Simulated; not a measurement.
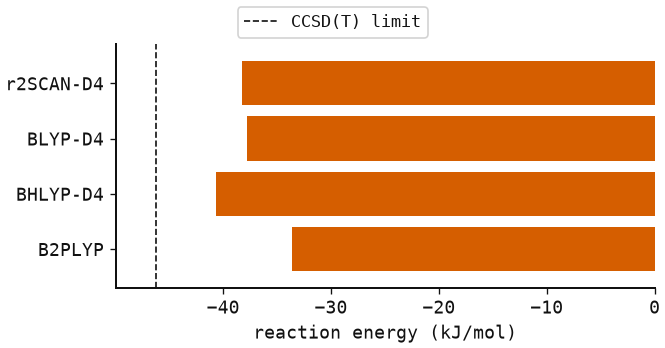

Electronic reaction energy of GaF₃ ([F][Ga]([F])[F]) + H₂Se ([SeH2]) → GaHSeF₂ ([F][Ga]([F])[SeH]) + HF (F) (SMILES in brackets) at several levels (functionals in def2-TZVPP unless a basis is named), isolated molecules at PBE0-D4 triple-zeta geometries, minima by their frequencies, no zero-point or thermal terms. The line is frozen-core CCSD(T) at the basis limit (MP2 extrapolated from triple and quadruple zeta, plus CCSD(T) less MP2 in a smaller set). B2PLYP holds a correlation term that converges slowly with the basis, so part of the distance to the limit is basis error. No dispersion term is added to B2PLYP. The limit lies 11.0 kJ/mol from CCSD(T)/def2-TZVPP, so the line itself is uncertain by a part of that.

Which level comes closest to the line (CCSD(T) limit), and which misses most?

Answer. Closest BHLYP-D4 (−40.7 kJ/mol), against −46.3 kJ/mol; farthest B2PLYP (−33.6 kJ/mol).

Give the values.

Answer.
```
        level  kJ/mol  less CCSD(T) limit
    r2SCAN-D4   −38.3                 8.0
      BLYP-D4   −37.8                 8.5
     BHLYP-D4   −40.7                 5.6
       B2PLYP   −33.6                12.7
CCSD(T) limit   −46.3                 0.0
```

Caveats: no scalar relativity up to krypton; outer-core shells are correlated without core-valence functions, which makes the correlated values less sure.
